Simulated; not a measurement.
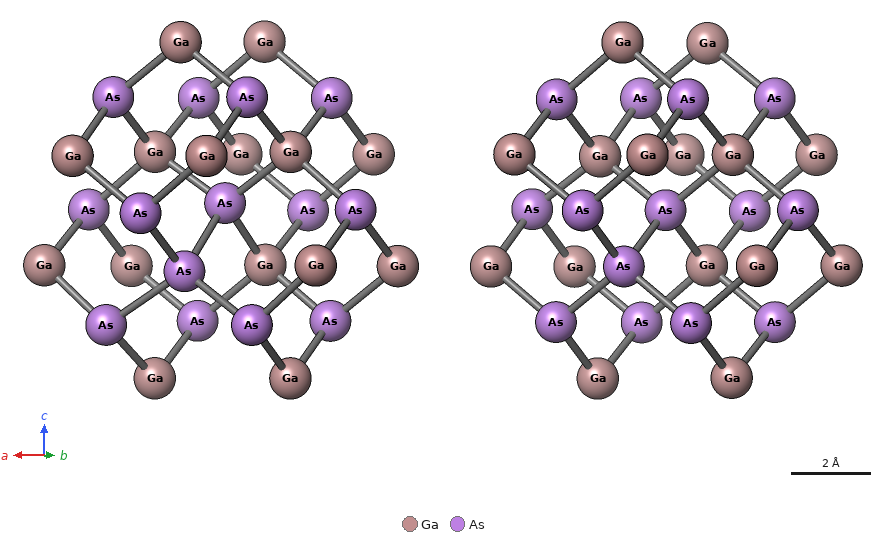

Two geometries of a defect cell of composition Ga$_{31}$As$_{33}$ (cell charge −2), drawn at one scale. One is the start of a relaxation, the other its converged end. The picture is a ball-and-stick view of the atoms within 5.0 Å of the atom that moves most (axes of the cell of the calculation (origin shifted)), seen from a free direction.

Level of theory: DFT, PBEsol, PAW, plane waves. Set-up: plane-wave cutoff 420 eV; k-point mesh 1 × 1 × 1; mesh shifted by (0.25, 0.25, 0.25); no spin polarisation; atoms relaxed in a fixed cell; force threshold 0.03 eV/Å; at most 80 steps.

### Which of the two is the end point?

The left one is the relaxed one. The atoms of the start lie slightly off their symmetric places, so part of the fall in energy undoes that. The atom that moves furthest is an As atom (0.22 Å along [−1 −1 2]). Largest moves by element: As 0.22 Å, Ga 0.13 Å. The cell stays as it was. Among the contacts that change: As–As 2.431 → 2.587 Å, As–As 2.458 → 2.588 Å, As–As 2.451 → 2.549 Å, As–Ga 2.540 → 2.454 Å. Among the angles between lasting bonds that change: Ga–As–As 109.2° → 98.9°, As–Ga–As 111.5° → 104.6°, As–As–As 108.7° → 102.8°. After 4 geometry steps the energy has fallen by 0.741 eV per cell of the calculation. Largest force component: 1.1 eV/Å at the start, 0.015 eV/Å at the end.

Limits of the set-up: the cell is charged, on a uniform background, and energies carry no finite-size correction.

Time and hardware: the PBEsol relaxation behind this (64 atoms in its input) took 4.5 s of wall time on one NVIDIA GB200 GPU, with 8 threads of Arm Neoverse V2. Launch command: `dft run in.yaml --threads 8 --pin off --max-ram 118750MiB --runs-dir r --events-out ev --progress --plain --backend cuda --devices 0, --max-vram 170GiB`. The host was shared with other jobs. The program was a development build.
